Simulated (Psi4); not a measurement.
# UMP2/cc-pVDZ (density fitting, density fitting for correlation, sweep point 1) run of C3H3 (SMILES [C]1=CC1)

Aim: the vertical ionisation energy of C3H3 at UMP2/cc-pVDZ (density fitting, density fitting for correlation, sweep point 1), from 2 runs. 

Program for the calculation: Psi4 1.11.

## 1. The molecule

C3H3 has 6 atoms, charge 0, and is taken as a doublet. SMILES: `[C]1=CC1`. The shape is that of a GFN2-xTB optimisation.

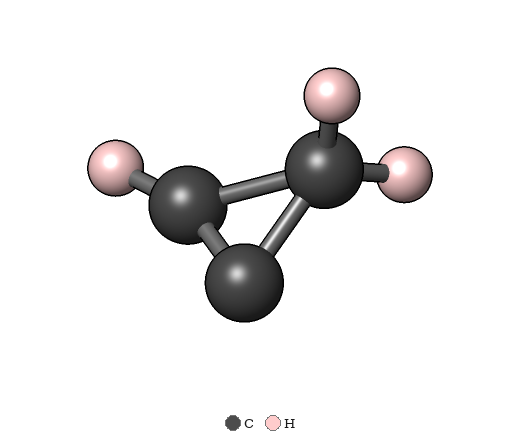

The structure, seen from a chosen angle (carbon dark grey, hydrogen pink).

## 2. A single-point energy at UMP2/cc-pVDZ (density fitting, density fitting for correlation, sweep point 1)

Input file calc.dat:

```
memory 1600 mb

molecule {
  0 2
  C      1.32167445    -1.66605814     0.70059706
  C     -0.69494678    -1.48405862    -0.63239685
  C      0.52691234     1.00947280     0.46594977
  H     -2.25512357    -2.07461693    -1.74321566
  H     -0.40508169     1.94870448     2.02778952
  H      1.50658415     2.26655641    -0.81870495
  units bohr
  symmetry c1
}

set {
  reference       uhf
  puream          true
  scf_type        df
  num_frozen_docc 0
  maxiter         100
}

energy("mp2/cc-pVDZ")
print_variables()
```

Started as:

```console
psi4 -n 1 calc.dat calc.out
```

calc.out:

```text
[...]
  Running in c1 symmetry.
[...]
  Nuclear repulsion =   57.503772292361077
[...]
  Multiplicity = 2
[...]
  Nalpha       = 11
  Nbeta        = 10
[...]
    Number of basis functions: 57
[...]
   @DF-UHF iter   1:  -115.13849002214468   -5.66444e-01   4.28993e-03 ADIIS/DIIS
[...]
   @DF-UHF iter  20:  -115.18515969877917   -5.18696e-12   3.56790e-09 DIIS
[...]
   @S^2 Observed:                9.194569537E-01
[...]
    Orbital Energies [Eh]
    ---------------------
    Alpha Occupied:
       1A    -11.278259     2A    -11.271525     3A    -11.253336
       4A     -1.175608     5A     -0.848163     6A     -0.755917
       7A     -0.617056     8A     -0.607387     9A     -0.520900
      10A     -0.383539    11A     -0.380798
    Alpha Virtual:
      12A      0.169137    13A      0.207679    14A      0.212474
      15A      0.260064    16A      0.296545    17A      0.348273
      18A      0.410031    19A      0.578815    20A      0.618498
      21A      0.655789    22A      0.670969    23A      0.723142
      24A      0.731109    25A      0.794174    26A      0.816106
[...]
  @DF-UHF Final Energy:  -115.18515969877917
   => Energetics <=
    Nuclear Repulsion Energy =             57.5037722923610772
    One-Electron Energy =                -267.8359033378183085
    Two-Electron Energy =                  95.1469713466780576
    Total Energy =                       -115.1851596987791737
  UHF NO Occupations:
  HONO-2 :    9  A 1.9936509
  HONO-1 :   10  A 1.9202196
[...]
 Multipole Moments:
 ------------------------------------------------------------------------------------
     Multipole            Electronic (a.u.)      Nuclear  (a.u.)        Total (a.u.)
 ------------------------------------------------------------------------------------
 L = 1.  Multiply by 2.5417464519 to convert [e a0] to [Debye]
 Dipole X            :          0.6534079           -1.0559214           -0.4025135
 Dipole Y            :         -1.7710464            1.9593376            0.1882911
 Dipole Z            :          0.2403912           -0.4889004           -0.2485092
 Magnitude           :                                                    0.5091439
[...]
```

It took 5.4 s on 1 thread of Intel Xeon Platinum 8259CL at 2.50GHz (Skylake/Cascade Lake), shared host; peak memory 0.21 GiB.

## 3. The singlet cation, same level

Input file input.dat:

```
memory 1.6 GB

molecule geom {
  1 1
  C      1.32167445    -1.66605814     0.70059706
  C     -0.69494678    -1.48405862    -0.63239685
  C      0.52691234     1.00947280     0.46594977
  H     -2.25512357    -2.07461693    -1.74321566
  H     -0.40508169     1.94870448     2.02778952
  H      1.50658415     2.26655641    -0.81870495
  units au
  symmetry c1
}

set {
  puream true
  scf_type df
  num_frozen_docc 0
}

energy('mp2/cc-pVDZ')
```

Started as:

```console
psi4 -i input.dat -o output.dat -n 1
```

output.dat:

```text
[...]
  Running in c1 symmetry.
[...]
  Nuclear repulsion =   57.503772292361077
[...]
  Multiplicity = 1
[...]
  Nalpha       = 10
  Nbeta        = 10
[...]
    Number of basis functions: 57
[...]
   @DF-RHF iter   1:  -114.76528290008166   -1.93237e-01   5.04919e-03 ADIIS/DIIS
[...]
   @DF-RHF iter  17:  -114.83924335652264   -2.50111e-12   5.25212e-09 DIIS
[...]
    Orbital Energies [Eh]
    ---------------------
    Doubly Occupied:
       1A    -11.617459     2A    -11.609619     3A    -11.579194
       4A     -1.480704     5A     -1.134419     6A     -1.032229
       7A     -0.916210     8A     -0.829551     9A     -0.798043
      10A     -0.666458
[...]
  @DF-RHF Final Energy:  -114.83924335652264
   => Energetics <=
    Nuclear Repulsion Energy =             57.5037722923610772
    One-Electron Energy =                -261.3582619055464420
    Two-Electron Energy =                  89.0152462566627207
    Total Energy =                       -114.8392433565226440
[...]
 Multipole Moments:
 ------------------------------------------------------------------------------------
     Multipole            Electronic (a.u.)      Nuclear  (a.u.)        Total (a.u.)
 ------------------------------------------------------------------------------------
 L = 1.  Multiply by 2.5417464519 to convert [e a0] to [Debye]
 Dipole X            :          0.6886387           -1.0559214           -0.3672826
 Dipole Y            :         -1.5906312            1.9593376            0.3687064
 Dipole Z            :          0.2850910           -0.4889004           -0.2038094
 Magnitude           :                                                    0.5589090
[...]
```

Wall time 5.4 s (1 thread of Intel Xeon Platinum 8259CL at 2.50GHz (Skylake/Cascade Lake), shared host); peak memory 0.21 GiB.

## 4. Results

Level: UMP2/cc-pVDZ (density fitting, density fitting for correlation, sweep point 1).

| quantity | value |
| --- | --- |
| doublet C3H3: total energy | -115.55597 Eh |
| doublet C3H3: HOMO energy (Hartree–Fock orbitals) (highest over α and β) | -10.35 eV |
| doublet C3H3: LUMO energy (Hartree–Fock orbitals) (lowest over α and β) | 2.05 eV |
| doublet C3H3: correlation energy | -370.8 mEh |
| doublet C3H3: ⟨S²⟩ of the reference determinant | 0.919 |
| singlet cation: total energy | -115.22945 Eh |
| singlet cation: HOMO energy (Hartree–Fock orbitals) | -18.14 eV |
| singlet cation: LUMO energy (Hartree–Fock orbitals) | -7.96 eV |
| singlet cation: HOMO–LUMO gap (Hartree–Fock orbitals) | 10.17 eV |
| singlet cation: correlation energy | -390.2 mEh |
| vertical ionisation energy (to the singlet cation) | 8.885 eV |

What this shows: The vertical ionisation energy comes to 8.89 eV (205 kcal/mol). Only the singlet of the ionised species was computed; a triplet could lie lower. ⟨S²⟩ (doublet C3H3) is 0.92 where a pure doublet has 0.75: the reference is spin-contaminated.
